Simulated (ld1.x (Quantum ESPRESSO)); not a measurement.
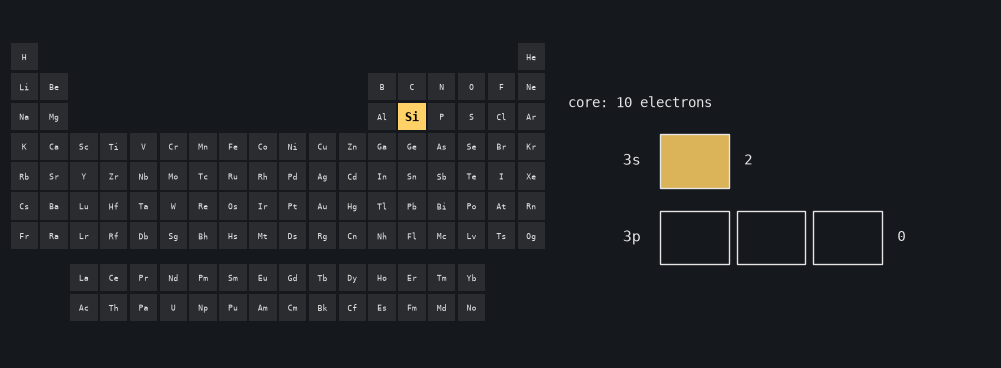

Left, the place of silicon in the periodic table; right, the valence shells of the reference configuration: a box for each of the 2l + 1 orbitals, shaded by the share of the shell that is filled, with the electron count at the right.

**Run report: Si, pseudopotential generation (part 1 of 2)**

- system: silicon (Si, Z = 14), core [Ne], reference valence 3s2 3p0 (an ion of charge +2), valence charge 4.
- method: PAW potential, PBE, scalar-relativistic, made with ld1.x (Quantum ESPRESSO) 7.5

### Input
```
 &input
   title='Si', zed=14., rel=1, dft='PBE', iswitch=3,
   config='[Ne] 3s2 3p0',
   nld=2, rlderiv=1.80, eminld=-4.0, emaxld=5.0, deld=0.02
 /
 &inputp
   pseudotype=3, lpaw=.true., tm=.true., lloc=-1, rcloc=1.55,
   nlcc=.true.,
   which_augfun='PSQ', rmatch_augfun_nc=.true.,
   file_pseudopw='Si.UPF', file_wfcaegen='ae.wfc', file_wfcncgen='nc.wfc', file_beta='beta', file_chi='chi', file_wfcusgen='us.wfc'
 /
4
3S  1  0   2.00   0.00  1.20  1.45  0.0
3S  1  0   0.00  -1.75  1.20  1.45  0.0
3P  2  1   0.00   0.00  1.56  1.66  0.0
3P  2  1   0.00   0.05  1.56  1.66  0.0
 &test
   configts(1)='3s2 3p0'
 /
```

### Input of the test run
```
 &input
   title='Si', zed=14., rel=1, dft='PBE', iswitch=2,
   config='[Ne] 3s2 3p0'
 /
 &test
   file_pseudo='Si.UPF', nconf=8,
   configts(1)='3s2 3p0',
   configts(2)='3s2 3p2',
   configts(3)='3s2 3p1',
   configts(4)='3s1 3p0',
   configts(5)='3s1 3p2',
   configts(6)='3s2 3p1.5',
   configts(7)='3s0 3p4',
   configts(8)='3s1 3p3'
 /
```

Hardware: 1 CPU thread, shared host.

Command:
```bash
ld1.x < Si.in > Si.out
```

### The program's output
```
     Program LD1 v.7.5
     --------------------------- All-electron run ----------------------------

     Si
     scalar relativistic calculation

     atomic number is 14.00
     dft =PBE   lsd =0 sic =0 latt =0  beta=0.20 tr2=1.0E-14
     Exchange-correlation= PBE
                           (   1   4   3   4   0   0   0)
     mesh =1141 r(mesh) = 100.57892 a.u. xmin = -7.00 dx = 0.01250
     1 Ry =  13.60569312 eV, c = 137.03599908

     n l     nl                  e(Ry)          e(Ha)          e(eV)
     1 0     1S 1( 2.00)      -132.8739       -66.4370     -1807.8422
     2 0     2S 1( 2.00)       -11.8188        -5.9094      -160.8036
     2 1     2P 1( 6.00)        -8.5927        -4.2964      -116.9098
     3 0     3S 1( 2.00)        -2.0973        -1.0487       -28.5359
     3 1     3P 1( 0.00)        -1.5070        -0.7535       -20.5040

     final scf error:  3.2E-15 reached in  24 iterations

     Etot =    -577.930541 Ry,    -288.965271 Ha,   -7863.145587 eV

     Ekin =     579.445667 Ry,     289.722833 Ha,    7883.759920 eV
     Encl =   -1361.584152 Ry,    -680.792076 Ha,  -18525.296135 eV
     Eh   =     244.489563 Ry,     122.244782 Ha,    3326.449973 eV
     Exc  =     -40.281619 Ry,     -20.140809 Ha,    -548.059345 eV

     normalization and overlap integrals

     s(1S/1S) =  1.000000  <r> =   0.1113  <r2> =    0.0167  r(max) =   0.0723
     s(2S/2S) =  1.000000  <r> =   0.5672  <r2> =    0.3844  r(max) =   0.4543
     s(2P/2P) =  1.000000  <r> =   0.5362  <r2> =    0.3626  r(max) =   0.3861
     s(3S/3S) =  1.000000  <r> =   1.9514  <r2> =    4.3633  r(max) =   1.6878
     s(3P/3P) =  1.000000  <r> =   2.2340  <r2> =    5.7808  r(max) =   1.9126

     ------------------------ End of All-electron run ------------------------

     --------------------- Generating PAW atomic setup --------------------

      Generating local potential from pseudized AE potential:
      Matching radius rcloc =   1.5500

      Local pseudo, rcloc= 1.546 Estimated cut-off energy=     9.41 Ry

      Computing core charge for nlcc:

       r > 1.15 : true rho core
       r < 1.15 : rho core = a sin(br)/r    a=   2.59  b=   2.37

      Integrated core pseudo-charge :   1.58
      Wfc-us  3S rcutus= 1.435  Estimated cut-off energy=    20.23 Ry
      Wfc-us  3S rcutus= 1.435  Estimated cut-off energy=    20.64 Ry
      Wfc-us  3P rcutus= 1.667  Estimated cut-off energy=    26.21 Ry
      Wfc-us  3P rcutus= 1.667  Estimated cut-off energy=    28.80 Ry

     Required augmentation: PSQ   radius:    1.660000

     Q pseudized with Bessel functions
     Expected ecutrho=     140.2754 due to l1=  0   l2=  1

     Estimated PAW energy =  -44.623280 Ryd

     The PAW screened D coefficients
     0.46942     0.50422     0.00000     0.00000
     0.50422     0.54101     0.00000     0.00000
     0.00000     0.00000     0.30874     0.34730
     0.00000     0.00000     0.34730     0.38731

     The PAW descreened D coefficients (US)
     0.76721     0.80191     0.00000     0.00000
     0.80191     0.83799     0.00000     0.00000
     0.00000     0.00000     0.44280     0.43395
     0.00000     0.00000     0.43395     0.42429

     ------------------- End of pseudopotential generation -------------------

     --------------------------- All-electron run ----------------------------

     Si
     scalar relativistic calculation

     atomic number is 14.00
     dft = SLA  PW   PBX  PBC   lsd =0 sic =0 latt =0  beta=0.20 tr2=1.0E-14
     Exchange-correlation=  SLA  PW   PBX  PBC
                           (   1   4   3   4   0   0   0)
     mesh =1141 r(mesh) = 100.57892 a.u. xmin = -7.00 dx = 0.01250
     1 Ry =  13.60569312 eV, c = 137.03599908

     n l     nl                  e(Ry)          e(Ha)          e(eV)
     1 0     1S 1( 2.00)      -132.8739       -66.4370     -1807.8422
     2 0     2S 1( 2.00)       -11.8188        -5.9094      -160.8036
     2 1     2P 1( 6.00)        -8.5927        -4.2964      -116.9098
     3 0     3S 1( 2.00)        -2.0973        -1.0487       -28.5359
     3 1     3P 1( 0.00)        -1.5070        -0.7535       -20.5040

     final scf error:  3.2E-15 reached in  24 iterations

     Etot =    -577.930541 Ry,    -288.965271 Ha,   -7863.145587 eV

     Ekin =     579.445667 Ry,     289.722833 Ha,    7883.759920 eV
     Encl =   -1361.584152 Ry,    -680.792076 Ha,  -18525.296135 eV
     Eh   =     244.489563 Ry,     122.244782 Ha,    3326.449973 eV
     Exc  =     -40.281619 Ry,     -20.140809 Ha,    -548.059345 eV

     normalization and overlap integrals

     s(1S/1S) =  1.000000  <r> =   0.1113  <r2> =    0.0167  r(max) =   0.0723
     s(2S/2S) =  1.000000  <r> =   0.5672  <r2> =    0.3844  r(max) =   0.4543
     s(2P/2P) =  1.000000  <r> =   0.5362  <r2> =    0.3626  r(max) =   0.3861
     s(3S/3S) =  1.000000  <r> =   1.9514  <r2> =    4.3633  r(max) =   1.6878
     s(3P/3P) =  1.000000  <r> =   2.2340  <r2> =    5.7808  r(max) =   1.9126

     ------------------------ End of All-electron run ------------------------

     Computing logarithmic derivative in   1.80798
     Computing logarithmic derivative in   1.80798
     Computing the partial wave expansion
     R is outside the sphere for l=    0 j= 0.00
     R is outside the sphere for l=    0 j= 0.00
     R is outside the sphere for l=    1 j= 0.00
     R is outside the sphere for l=    1 j= 0.00

     ---------------------- Testing the pseudopotential ----------------------

     Si
     scalar relativistic calculation

     atomic number is 14.00   valence charge is  4.00
     dft = SLA  PW   PBX  PBC   lsd =0 sic =0 latt =0  beta=0.20 tr2=1.0E-14
     mesh =1141 r(mesh) = 100.57892 xmin = -7.00 dx = 0.01250

     n l     nl             e AE (Ry)        e PS (Ry)    De AE-PS (Ry)
     1 0     3S   1( 2.00)       -2.09735       -2.09735        0.00001
     2 1     3P   1( 0.00)       -1.50702       -1.50702        0.00000

     eps = 4.2E-16  iter =  3

     Etot =    -577.930541 Ry,    -288.965271 Ha,   -7863.145587 eV
     Etotps =   -44.623292 Ry,     -22.311646 Ha,    -607.130812 eV

     Ekin =       8.028471 Ry,       4.014235 Ha,     109.232912 eV
     Encl =     -14.216352 Ry,      -7.108176 Ha,    -193.423327 eV
     Ehrt =       1.846206 Ry,       0.923103 Ha,      25.118917 eV
     Ecxc =     -40.281617 Ry,     -20.140808 Ha,    -548.059314 eV
     (Ecc =      -1.601885 Ry,      -0.800942 Ha,     -21.794755 eV)

     ---------------------- End of pseudopotential test ----------------------
```

### Output of the test run (extracts)
```
     ---------------------- Testing the pseudopotential ----------------------

     Si
     scalar relativistic calculation

     atomic number is 14.00   valence charge is  4.00
     dft =SLA  PW   PBX  PBC   lsd =0 sic =0 latt =0  beta=0.20 tr2=1.0E-14
     mesh =1141 r(mesh) = 100.57892 xmin = -7.00 dx = 0.01250

     n l     nl             e AE (Ry)        e PS (Ry)    De AE-PS (Ry)
     1 0     3S   1( 2.00)       -2.09735       -2.09735        0.00001
     2 1     3P   1( 0.00)       -1.50702       -1.50702        0.00000

     eps = 4.2E-16  iter =  3

     Etot =    -577.930541 Ry,    -288.965270 Ha,   -7863.145587 eV
     Etotps =   -44.623292 Ry,     -22.311646 Ha,    -607.130812 eV

     Ekin =       8.028471 Ry,       4.014235 Ha,     109.232912 eV
     Encl =     -14.216352 Ry,      -7.108176 Ha,    -193.423327 eV
     Ehrt =       1.846206 Ry,       0.923103 Ha,      25.118917 eV
     Ecxc =     -40.281617 Ry,     -20.140808 Ha,    -548.059314 eV
     (Ecc =      -1.601885 Ry,      -0.800942 Ha,     -21.794755 eV)

     ---------------------- End of pseudopotential test ----------------------

     ---------------------- Testing the pseudopotential ----------------------

     Si
     scalar relativistic calculation

     atomic number is 14.00   valence charge is  4.00
     dft =SLA  PW   PBX  PBC   lsd =0 sic =0 latt =0  beta=0.20 tr2=1.0E-14
     mesh =1141 r(mesh) = 100.57892 xmin = -7.00 dx = 0.01250

     n l     nl             e AE (Ry)        e PS (Ry)    De AE-PS (Ry)
     1 0     3S   1( 2.00)       -0.79473       -0.79426       -0.00047
     2 1     3P   1( 2.00)       -0.29996       -0.29987       -0.00009

     eps = 1.0E-14  iter = 10

     Etot =    -579.674871 Ry,    -289.837436 Ha,   -7886.878407 eV
     Etotps =   -46.367126 Ry,     -23.183563 Ha,    -630.856889 eV
     dEtot_ae =      -1.744330 Ry
     dEtot_ps =      -1.743834 Ry,   Delta E=      -0.000496 Ry

     Ekin =      10.288207 Ry,       5.144103 Ha,     139.978185 eV
     Encl =     -21.199155 Ry,     -10.599577 Ha,    -288.429196 eV
     Ehrt =       5.880983 Ry,       2.940491 Ha,      80.014843 eV
     Ecxc =     -41.337161 Ry,     -20.668580 Ha,    -562.420721 eV
     (Ecc =      -1.601885 Ry,      -0.800942 Ha,     -21.794755 eV)

     ---------------------- End of pseudopotential test ----------------------

     ---------------------- Testing the pseudopotential ----------------------

     Si
     scalar relativistic calculation

     atomic number is 14.00   valence charge is  4.00
     dft =SLA  PW   PBX  PBC   lsd =0 sic =0 latt =0  beta=0.20 tr2=1.0E-14
     mesh =1141 r(mesh) = 100.57892 xmin = -7.00 dx = 0.01250

     n l     nl             e AE (Ry)        e PS (Ry)    De AE-PS (Ry)
     1 0     3S   1( 2.00)       -1.39899       -1.39832       -0.00067
     2 1     3P   1( 1.00)       -0.85670       -0.85629       -0.00040

     eps = 8.5E-17  iter =  7

     Etot =    -579.105988 Ry,    -289.552994 Ha,   -7879.138356 eV
     Etotps =   -45.798477 Ry,     -22.899238 Ha,    -623.120018 eV
     dEtot_ae =      -1.175447 Ry
     dEtot_ps =      -1.175185 Ry,   Delta E=      -0.000262 Ry

     Ekin =       9.595782 Ry,       4.797891 Ha,     130.557261 eV
     Encl =     -18.244209 Ry,      -9.122105 Ha,    -248.225115 eV
     Ehrt =       3.713319 Ry,       1.856660 Ha,      50.522281 eV
     Ecxc =     -40.863368 Ry,     -20.431684 Ha,    -555.974444 eV
     (Ecc =      -1.601885 Ry,      -0.800942 Ha,     -21.794755 eV)

     ---------------------- End of pseudopotential test ----------------------

     ---------------------- Testing the pseudopotential ----------------------

     Si
     scalar relativistic calculation

     atomic number is 14.00   valence charge is  4.00
     dft =SLA  PW   PBX  PBC   lsd =0 sic =0 latt =0  beta=0.20 tr2=1.0E-14
     mesh =1141 r(mesh) = 100.57892 xmin = -7.00 dx = 0.01250

     n l     nl             e AE (Ry)        e PS (Ry)    De AE-PS (Ry)
     1 0     3S   1( 1.00)       -2.90231       -2.90589        0.00358
     2 1     3P   1( 0.00)       -2.26278       -2.26597        0.00319

     eps = 5.9E-15  iter =  5

     Etot =    -575.433693 Ry,    -287.716847 Ha,   -7829.174246 eV
     Etotps =   -42.124865 Ry,     -21.062433 Ha,    -573.137993 eV
     dEtot_ae =       2.496848 Ry
     dEtot_ps =       2.498426 Ry,   Delta E=      -0.001579 Ry

     Ekin =       4.679430 Ry,       2.339715 Ha,      63.666889 eV
     Encl =      -7.751643 Ry,      -3.875822 Ha,    -105.466479 eV
     Ehrt =       0.488029 Ry,       0.244014 Ha,       6.639967 eV
     Ecxc =     -39.540681 Ry,     -19.770340 Ha,    -537.978369 eV
     (Ecc =      -1.601885 Ry,      -0.800942 Ha,     -21.794755 eV)

     ---------------------- End of pseudopotential test ----------------------

     ---------------------- Testing the pseudopotential ----------------------

     Si
     scalar relativistic calculation

     atomic number is 14.00   valence charge is  4.00
     dft =SLA  PW   PBX  PBC   lsd =0 sic =0 latt =0  beta=0.20 tr2=1.0E-14
     mesh =1141 r(mesh) = 100.57892 xmin = -7.00 dx = 0.01250

     n l     nl             e AE (Ry)        e PS (Ry)    De AE-PS (Ry)
     1 0     3S   1( 1.00)       -1.45287       -1.45253       -0.00034
     2 1     3P   1( 2.00)       -0.90305       -0.90283       -0.00022

     eps = 4.7E-15  iter =  6

     Etot =    -578.559853 Ry,    -289.279926 Ha,   -7871.707807 eV
     Etotps =   -45.252524 Ry,     -22.626262 Ha,    -615.691961 eV
     dEtot_ae =      -0.629312 Ry
     dEtot_ps =      -0.629233 Ry,   Delta E=      -0.000079 Ry

     Ekin =       8.910388 Ry,       4.455194 Ha,     121.232003 eV
     Encl =     -16.956634 Ry,      -8.478317 Ha,    -230.706763 eV
     Ehrt =       3.548784 Ry,       1.774392 Ha,      48.283669 eV
     Ecxc =     -40.755062 Ry,     -20.377531 Ha,    -554.500870 eV
     (Ecc =      -1.601885 Ry,      -0.800942 Ha,     -21.794755 eV)

     ---------------------- End of pseudopotential test ----------------------

     ---------------------- Testing the pseudopotential ----------------------

     Si
     scalar relativistic calculation

     atomic number is 14.00   valence charge is  4.00
     dft =SLA  PW   PBX  PBC   lsd =0 sic =0 latt =0  beta=0.20 tr2=1.0E-14
     mesh =1141 r(mesh) = 100.57892 xmin = -7.00 dx = 0.01250

     n l     nl             e AE (Ry)        e PS (Ry)    De AE-PS (Ry)
     1 0     3S   1( 2.00)       -1.08246       -1.08184       -0.00061
     2 1     3P   1( 1.50)       -0.56422       -0.56395       -0.00027

     eps = 3.8E-16  iter =  9

     Etot =    -579.460145 Ry,    -289.730073 Ha,   -7883.956911 eV
     Etotps =   -46.152479 Ry,     -23.076240 Ha,    -627.936466 eV
     dEtot_ae =      -1.529604 Ry
     dEtot_ps =      -1.529187 Ry,   Delta E=      -0.000417 Ry

     Ekin =      10.038533 Ry,       5.019266 Ha,     136.581195 eV
     Encl =     -19.855245 Ry,      -9.927622 Ha,    -270.144368 eV
     Ehrt =       4.781118 Ry,       2.390559 Ha,      65.050424 eV
     Ecxc =     -41.116885 Ry,     -20.558442 Ha,    -559.423716 eV
     (Ecc =      -1.601885 Ry,      -0.800942 Ha,     -21.794755 eV)

     ---------------------- End of pseudopotential test ----------------------
```

(Continued in part 2.) Outcome of the run: generated, with a ghost state.

Time and hardware: the run behind this needed 1.3 s of wall time on one thread (processor not recorded).
